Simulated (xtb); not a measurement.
**Frequency calculation of CH$_{6}$FGeN**

The run: frequency calculation of CH$_{6}$FGeN. Method and program: GFN1-xTB (xtb 6.7.1 later snapshot).

The geometry was optimised with GFN1-xTB.

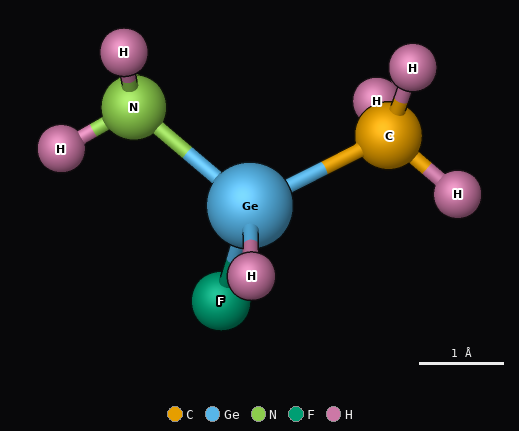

The structure (ball-and-stick view, seen at a tilt). Sticks mark near contacts.

Results in brief:

- outcome: converged
- electrons treated: 26
- total energy: −15.388829 hartree
- dispersion energy: −0.002608 hartree
- basis functions: 34
- HOMO: −11.48 eV
- LUMO: −5.22 eV
- zero-point energy: 0.069191 hartree
- dipole moment: 3.79 D
- wavenumbers, lowest and highest: 69 and 3502 cm⁻¹
- hardware: 1 thread of Arm Neoverse N1, 24 GiB of memory available, shared host
- wall time: 0.53 s
- peak memory: 0.074 GiB

Remarks:

Settings chosen away from the usual ones: method = gfn1-xtb; task = frequencies; x = {"symmetry_threshold": 0.001}; geo = {"prev": "A"}.

The input (mol.xyz):
```
10

C     -0.938334     1.163641    -0.152841
Ge     0.119166    -0.431657    -0.479806
N      1.173931    -0.786691     0.988425
F     -1.022541    -1.747504    -0.369102
H     -1.700660     1.323864    -0.916502
H     -1.444925     1.038927     0.807935
H     -0.331224     2.067766    -0.093784
H      0.701356    -0.606071    -1.836652
H      1.412853    -1.767013     1.026677
H      2.030388    -0.255242     1.025640
```

File input.inp:
```
$symmetry
   desy=0.001
$end
```

Run as:
```bash
xtb mol.xyz --gfn 1 --hess -I input.inp > xtb.out
```

The program's output:
```
* xtb version 6.7.1
   ID    Z sym.   atoms
    1    6 C      1
    2   32 Ge     2
    3    7 N      3
    4    9 F      4
    5    1 H      5-10

           -------------------------------------------------
          |                Calculation Setup                |
           -------------------------------------------------

          program call               : xtb mol.xyz --gfn 1 --hess -I input.inp
          coordinate file            : mol.xyz
          omp threads                :                     1

           -------------------------------------------------
          |                 G F N 1 - x T B                 |
           -------------------------------------------------

      * Hamiltonian:
        H0-scaling (s, p, d)           1.850000    2.250000    2.000000
        zeta-weighting                 0.000000
      * Dispersion:
        s8                             2.400000
        a1                             0.630000
        a2                             5.000000
        s9                             0.000000
      * Repulsion:
        kExp                           1.500000
        rExp                           1.000000
      * Coulomb:
        alpha                          2.000000
        third order                    atomic
        anisotropic                    false
      * Halogen bond correction:
        rad-scale                      1.300000
        damping                        0.440000

          ...................................................
          :                      SETUP                      :
          :.................................................:
          :  # basis functions                  34          :
          :  # atomic orbitals                  33          :
          :  # shells                           21          :
          :  # electrons                        26          :
          :  # halogen bonds                     0          :
          :  max. iterations                   250          :
          :  Hamiltonian                  GFN1-xTB          :
          :  restarted?                      false          :
          :  GBSA solvation                  false          :
          :  PC potential                    false          :
          :  electronic temp.          300.0000000     K    :
          :  accuracy                    1.0000000          :
          :  -> integral cutoff          0.2500000E+02      :
          :  -> integral neglect         0.1000000E-07      :
          :  -> SCF convergence          0.1000000E-05 Eh   :
          :  -> wf. convergence          0.2000000E-04 e    :
          :  Broyden damping             0.4000000          :
          :  net charge                          0          :
          :  unpaired electrons                  0          :
          ...................................................

 iter      E             dE          RMSdq      gap      omega  full diag
   1    -15.4861685 -0.154862E+02  0.611E+00    5.88       0.0  T
   2    -15.4977530 -0.115845E-01  0.368E+00    6.18       1.0  T
   3    -15.4693131  0.284400E-01  0.111E+00    6.62       1.0  T
   4    -15.4898519 -0.205389E-01  0.535E-01    6.02       1.0  T
   5    -15.4994633 -0.961136E-02  0.110E-01    6.31       1.0  T
   6    -15.4997315 -0.268152E-03  0.137E-02    6.27       2.3  T
   7    -15.4997318 -0.380108E-06  0.348E-03    6.26       9.1  T
   8    -15.4997318  0.370030E-08  0.142E-03    6.26      22.3  T
   9    -15.4997319 -0.185254E-07  0.100E-04    6.26     315.0  T
  10    -15.4997319  0.971969E-10  0.821E-05    6.26     385.1  T

   *** convergence criteria satisfied after 10 iterations ***

         #    Occupation            Energy/Eh            Energy/eV
      -------------------------------------------------------------
         1        2.0000           -0.7770560             -21.1448
       ...           ...                  ...                  ...
         7        2.0000           -0.5249274             -14.2840
         8        2.0000           -0.5006102             -13.6223
         9        2.0000           -0.4938669             -13.4388
        10        2.0000           -0.4883516             -13.2887
        11        2.0000           -0.4739599             -12.8971
        12        2.0000           -0.4493661             -12.2279
        13        2.0000           -0.4220204             -11.4838 (HOMO)
        14                         -0.1917988              -5.2191 (LUMO)
        15                         -0.1683756              -4.5817
        16                         -0.1599898              -4.3535
        17                         -0.1514895              -4.1222
        18                         -0.1422784              -3.8716
       ...                                ...                  ...
        33                          0.6294861              17.1292
      -------------------------------------------------------------
                  HL-Gap            0.2302216 Eh            6.2646 eV
             Fermi-level           -0.3069096 Eh           -8.3514 eV

 SCC (total)                   0 d,  0 h,  0 min,  0.010 sec
 SCC setup                      ...        0 min,  0.000 sec (  1.046%)
 Dispersion                     ...        0 min,  0.000 sec (  0.428%)
 classical contributions        ...        0 min,  0.000 sec (  0.108%)
 integral evaluation            ...        0 min,  0.002 sec ( 21.213%)
 iterations                     ...        0 min,  0.003 sec ( 33.102%)
 molecular gradient             ...        0 min,  0.004 sec ( 42.208%)
 printout                       ...        0 min,  0.000 sec (  1.757%)

         :::::::::::::::::::::::::::::::::::::::::::::::::::::
         ::                     SUMMARY                     ::
         :::::::::::::::::::::::::::::::::::::::::::::::::::::
         :: total energy             -15.388829239153 Eh    ::
         :: gradient norm              0.000051113749 Eh/a0 ::
         :: HOMO-LUMO gap              6.264647641342 eV    ::
         ::.................................................::
         :: SCC energy               -15.499731850100 Eh    ::
         :: -> electrostatic           0.056852881865 Eh    ::
         :: repulsion energy           0.113510948874 Eh    ::
         :: dispersion energy         -0.002608337927 Eh    ::
         :: halogen bond corr.         0.000000000000 Eh    ::
         :: add. restraining           0.000000000000 Eh    ::
         :: total charge              -0.000000000000 e     ::
         :::::::::::::::::::::::::::::::::::::::::::::::::::::

           -------------------------------------------------
          |                Numerical Hessian                |
           -------------------------------------------------
step length          :   0.00500
SCC accuracy         :   0.30000
Hessian scale factor :   1.00000
frozen atoms in %    :   0.00000    0
RMS gradient         :   0.00005
estimated CPU  time      0.01 min

writing file <hessian>, containing the non-mass-weighted Hessian matrix in atomic units (Eₕ/Bohr²).

 projected vibrational frequencies (cm⁻¹)
eigval :       -0.00    -0.00    -0.00     0.00     0.00     0.00
eigval :       69.44   109.26   169.99   188.66   208.13   470.64
eigval :      582.77   612.17   627.81   643.21   668.45   733.56
eigval :      780.32   805.27  1267.98  1405.90  1417.59  1481.74
eigval :     2163.74  2976.14  3016.55  3029.45  3440.44  3502.27
           -------------------------------------------------
          |                Property Printout                |
           -------------------------------------------------

    * Orbital Energies and Occupations

         #    Occupation            Energy/Eh            Energy/eV
      -------------------------------------------------------------
         1        2.0000           -0.7770560             -21.1448
         2        2.0000           -0.7393695             -20.1193
         3        2.0000           -0.6358770             -17.3031
         4        2.0000           -0.6002916             -16.3348
         5        2.0000           -0.5456863             -14.8489
         6        2.0000           -0.5252112             -14.2917
         7        2.0000           -0.5249276             -14.2840
         8        2.0000           -0.5006103             -13.6223
         9        2.0000           -0.4938668             -13.4388
        10        2.0000           -0.4883516             -13.2887
        11        2.0000           -0.4739598             -12.8971
        12        2.0000           -0.4493664             -12.2279
        13        2.0000           -0.4220203             -11.4838 (HOMO)
        14                         -0.1917999              -5.2191 (LUMO)
        15                         -0.1683771              -4.5818
        16                         -0.1599911              -4.3536
        17                         -0.1514906              -4.1223
        18                         -0.1422789              -3.8716
        19                         -0.1315024              -3.5784
        20                         -0.0970881              -2.6419
        21                         -0.0801910              -2.1821
        22                         -0.0712350              -1.9384
        23                         -0.0110282              -0.3001
        24                          0.0043972               0.1197
       ...                                ...                  ...
        33                          0.6294858              17.1292
      -------------------------------------------------------------
                  HL-Gap            0.2302204 Eh            6.2646 eV
             Fermi-level           -0.3069101 Eh           -8.3514 eV

  Mulliken/CM5 charges         n(s)   n(p)   n(d)
     1     -0.14569 -0.27642   1.040  3.105  0.000
     2      0.46003  0.42331   1.320  1.682  0.538
     3     -0.49567 -0.92989   1.503  3.993  0.000
     4     -0.34651 -0.35650   1.831  5.516  0.000
     5      0.05199  0.10462   0.948  0.000  0.000
     6      0.06258  0.11652   0.937  0.000  0.000
     7      0.04284  0.09566   0.957  0.000  0.000
     8     -0.03782  0.03233   1.038  0.000  0.000
     9      0.21148  0.40291   0.789  0.000  0.000
    10      0.19677  0.38745   0.803  0.000  0.000

Wiberg/Mayer (AO) data.
largest (>0.10) Wiberg bond orders for each atom

 ---------------------------------------------------------------------------
     #   Z sym  total        # sym  WBO       # sym  WBO       # sym  WBO
 ---------------------------------------------------------------------------
     1   6      3.983 --     2      0.998     7      0.957     5      0.954
                             6      0.943
     2  32      4.183 --     3      1.148     4      1.009     1      0.998
                             8      0.876
     3   7      3.145 --     2      1.148    10      0.938     9      0.930
     4   9      1.121 --     2      1.009
     5   1      0.999 --     1      0.954
     6   1      0.999 --     1      0.943
     7   1      1.000 --     1      0.957
     8   1      1.004 --     2      0.876
     9   1      0.960 --     3      0.930
    10   1      0.964 --     3      0.938
 ---------------------------------------------------------------------------

Topologies differ in total number of bonds
Writing topology from bond orders to xtbtopo.mol

 dipole moment from electron density (au)
     X       Y       Z
   1.2241   0.8221  -0.2158  total (Debye):    3.788

           -------------------------------------------------
          |               Frequency Printout                |
           -------------------------------------------------
 projected vibrational frequencies (cm⁻¹)
eigval :       -0.00    -0.00    -0.00     0.00     0.00     0.00
eigval :       69.44   109.26   169.99   188.66   208.13   470.64
eigval :      582.77   612.17   627.81   643.21   668.45   733.56
eigval :      780.32   805.27  1267.98  1405.90  1417.59  1481.74
Molecule has no symmetry elements
It seems to be the C1 point group
eigval :     2163.74  2976.14  3016.55  3029.45  3440.44  3502.27
 reduced masses (amu)
    1:      4.74    2:      4.93    3:     11.99    4:     10.84    5:      6.66    6:      4.37
    7:      1.05    8:      1.13    9:      3.47   10:      3.64   11:      4.87   12:     16.69
   13:      5.45   14:      2.01   15:      1.45   16:      1.13   17:      1.20   18:      1.20
   19:      1.20   20:      1.15   21:      1.22   22:      1.06   23:      1.06   24:      1.09
   25:      1.02   26:      1.04   27:      1.09   28:      1.10   29:      1.05   30:      1.09
 IR intensities (km·mol⁻¹)
    1:      3.08    2:      2.48    3:      0.37    4:      0.29    5:      0.25    6:      4.66
    7:      1.50    8:     56.06    9:      6.92   10:     17.29   11:     18.19   12:    133.88
   13:    154.72   14:    111.60   15:      9.47   16:     90.38   17:    223.73   18:     70.14
   19:    139.66   20:    103.63   21:     34.49   22:      6.65   23:      4.83   24:     94.20
   25:    383.85   26:     12.49   27:     19.76   28:     22.77   29:      5.51   30:      2.71
 Raman intensities (Ä⁴*amu⁻¹)
    1:      0.00    2:      0.00    3:      0.00    4:      0.00    5:      0.00    6:      0.00
    7:      0.00    8:      0.00    9:      0.00   10:      0.00   11:      0.00   12:      0.00
   13:      0.00   14:      0.00   15:      0.00   16:      0.00   17:      0.00   18:      0.00
   19:      0.00   20:      0.00   21:      0.00   22:      0.00   23:      0.00   24:      0.00
   25:      0.00   26:      0.00   27:      0.00   28:      0.00   29:      0.00   30:      0.00
 output can be read by thermo (or use thermo option).
 writing <g98.out> molden fake output.
 recommended (thermochemical) frequency scaling factor: 1.0
           -------------------------------------------------
          |             Thermodynamic Functions             |
           -------------------------------------------------

c1  symmetry found (for desy threshold:  0.10E-02) used in thermo

          ...................................................
          :                      SETUP                      :
          :.................................................:
          :  # frequencies                          24      :
          :  # imaginary freq.                       0      :
          :  linear?                             false      :
          :  only rotor calc.                    false      :
          :  symmetry                               c1      :
          :  rotational number                       1      :
          :  scaling factor                  1.0000000      :
          :  rotor cutoff                   50.0000000 cm⁻¹ :
          :  imag. cutoff                  -20.0000000 cm⁻¹ :
          :.................................................:

    mode    ω/cm⁻¹     T·S(HO)/kcal·mol⁻¹    T·S(FR)/kcal·mol⁻¹   T·S(vib)
   ------------------------------------------------------------------------
       1     69.44    -1.24305 ( 78.81%)    -0.95864 ( 21.19%)    -1.18279
       2    109.26    -0.97856 ( 95.80%)    -0.82459 (  4.20%)    -0.97209
       3    169.99    -0.72616 ( 99.26%)    -0.69378 (  0.74%)    -0.72592
       4    188.66    -0.66814 ( 99.51%)    -0.66293 (  0.49%)    -0.66811
       5    208.13    -0.61419 ( 99.67%)    -0.63386 (  0.33%)    -0.61426
   ------------------------------------------------------------------------

   temp. (K)  partition function   enthalpy   heat capacity  entropy
                                   cal/mol     cal/K/mol   cal/K/mol   J/K/mol
 298.15  VIB   62.7                 2836.539     17.956     17.514
         ROT  0.918E+05              888.727      2.981     25.689
         INT  0.576E+07             3725.267     20.937     43.203
         TR   0.421E+26             1481.212      4.968     40.352
         TOT                        5206.4791    25.9051    83.5546   349.5925

       T/K    H(0)-H(T)+PV         H(T)/Eh          T*S/Eh         G(T)/Eh
   ------------------------------------------------------------------------
    298.15    0.829705E-02    0.774884E-01    0.396995E-01    0.377889E-01
   ------------------------------------------------------------------------

         :::::::::::::::::::::::::::::::::::::::::::::::::::::
         ::                  THERMODYNAMIC                  ::
         :::::::::::::::::::::::::::::::::::::::::::::::::::::
         :: total free energy         -15.351040350684 Eh   ::
         ::.................................................::
         :: total energy              -15.388829239285 Eh   ::
         :: zero point energy           0.069191323366 Eh   ::
         :: G(RRHO) w/o ZPVE           -0.031402434765 Eh   ::
         :: G(RRHO) contrib.            0.037788888601 Eh   ::
         :::::::::::::::::::::::::::::::::::::::::::::::::::::

           -------------------------------------------------
          | TOTAL ENERGY              -15.388829239285 Eh   |
          | TOTAL ENTHALPY            -15.311340863376 Eh   |
          | TOTAL FREE ENERGY         -15.351040350684 Eh   |
          | GRADIENT NORM               0.000050943546 Eh/α |
          | HOMO-LUMO GAP               6.264616738294 eV   |
           -------------------------------------------------

------------------------------------------------------------------------
------------------------------------------------------------------------
 total:
 *  cpu-time:     0 d,  0 h,  0 min,  0.514 sec
 * ratio c/w:     0.999 speedup
 SCF:
 *  cpu-time:     0 d,  0 h,  0 min,  0.010 sec
 * ratio c/w:     1.000 speedup
 analytical hessian:
 *  cpu-time:     0 d,  0 h,  0 min,  0.495 sec
 * ratio c/w:     0.999 speedup
```

Standard error:
```
normal termination of xtb
```

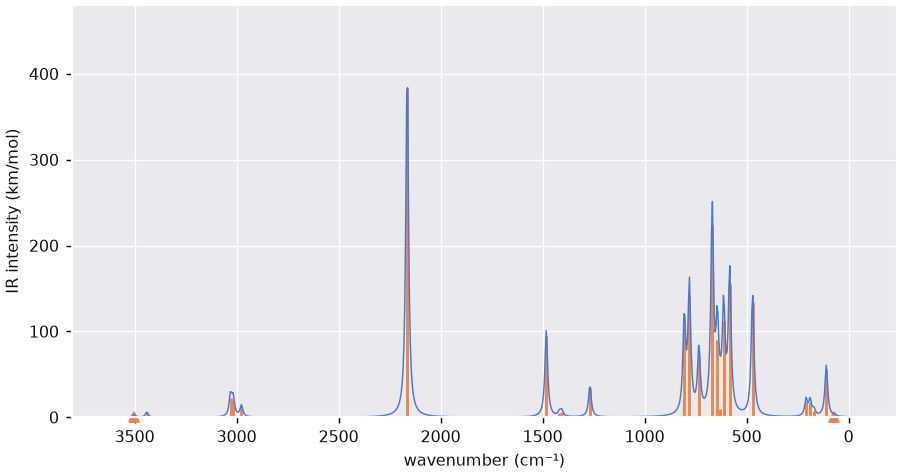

Harmonic infrared spectrum, unscaled: sticks (degenerate modes added up, dark ones marked on the axis) with a Lorentzian envelope of 16 cm⁻¹ full width, scaled to the tallest stick. 24 modes from 69 to 3502 cm⁻¹, none imaginary. The strongest line is at 2164 cm⁻¹ (384 km/mol).

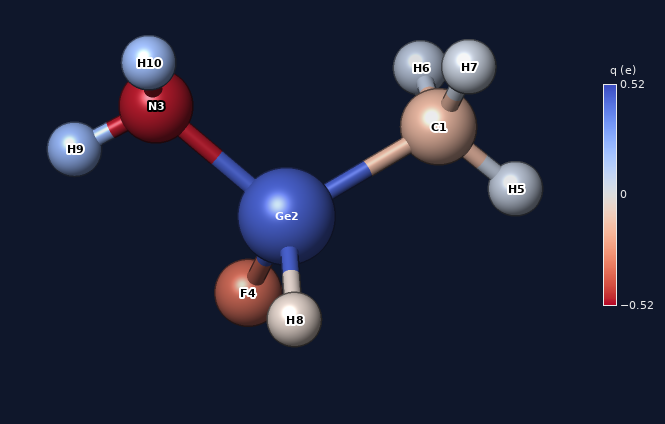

Mulliken charges, as the colour of each atom (ball-and-stick view, seen at a tilt; atoms are numbered from 1 in the order of the input). By element: C −0.15, Ge +0.46, N −0.50, F −0.35 and H −0.04 to +0.21 e.
